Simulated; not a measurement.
```xyz
9
charge -1, multiplicity 1
C     0.0683    1.6899   -0.9377
C    -0.3083    0.5847   -0.4153
C    -0.6276   -0.6429    0.0271
C     0.2809   -1.4756    0.8850
H    -1.5819   -1.0868   -0.2589
H    -0.1429    2.6293   -0.4188
H     1.2186   -0.9399    1.0619
H     0.5475   -2.4439    0.4260
H    -0.1409   -1.7177    1.8761
```

What structure does this define?

It has 9 atoms: 4 carbon and 5 hydrogen (C₄H₅⁻). The point group is C1. Coordination: 1 C bent; 1 C linear; 1 C trigonal planar; 1 C tetrahedral.

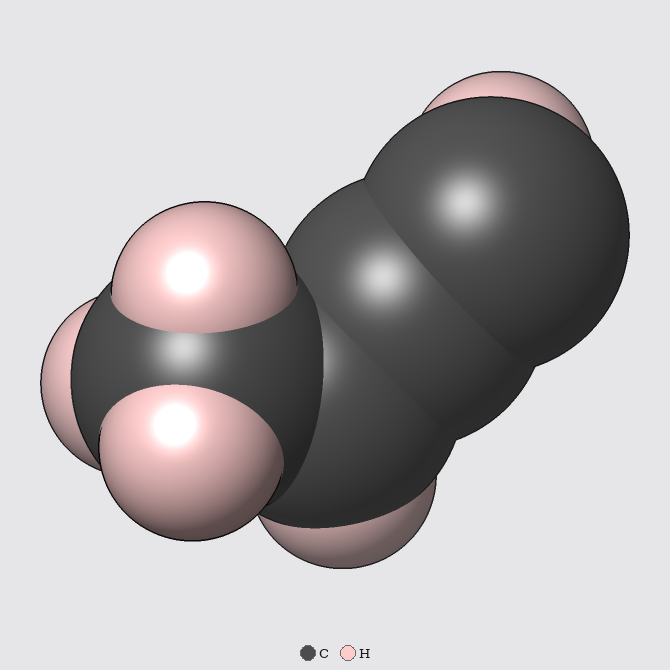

The picture comes from a calculation with the program.

The r2SCAN-D4/def2-TZVPPD run behind this (9 atoms in its input) needed 1.8 s of wall time on 2 threads of AMD EPYC 9B45. The host was shared with other jobs. The program was a development build.
